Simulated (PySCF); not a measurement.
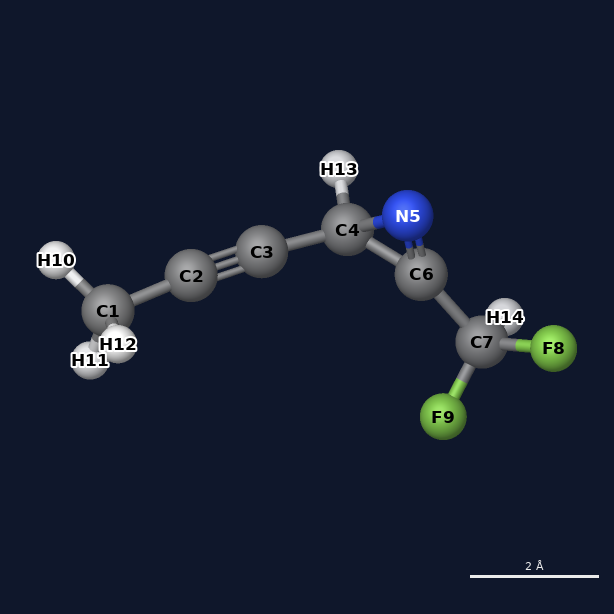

Numbered structure. Geometry: a frame of a GFN2-xTB molecular-dynamics simulation, not a minimum.

What are the angles C1–C2–C3, C2–C1–H10, C2–C1–H12, C4–N5–C6, C4–C6–N5, N5–C4–C6, C6–C4–H13, C6–C7–F8, C6–C7–F9, C6–C7–H14, F8–C7–F9, F8–C7–H14?

| angle | degrees |
| --- | --- |
| C1–C2–C3 | 175.1 |
| C2–C1–H10 | 111.8 |
| C2–C1–H12 | 107.7 |
| C4–N5–C6 | 59.1 |
| C4–C6–N5 | 69.2 |
| N5–C4–C6 | 51.7 |
| C6–C4–H13 | 129.7 |
| C6–C7–F8 | 114.9 |
| C6–C7–F9 | 110.2 |
| C6–C7–H14 | 100.9 |
| F8–C7–F9 | 108.8 |
| F8–C7–H14 | 105.5 |

The PBE0/pcSseg-1 NMR shielding run behind this (14 atoms in its input) took 62 s on one thread (processor not recorded).
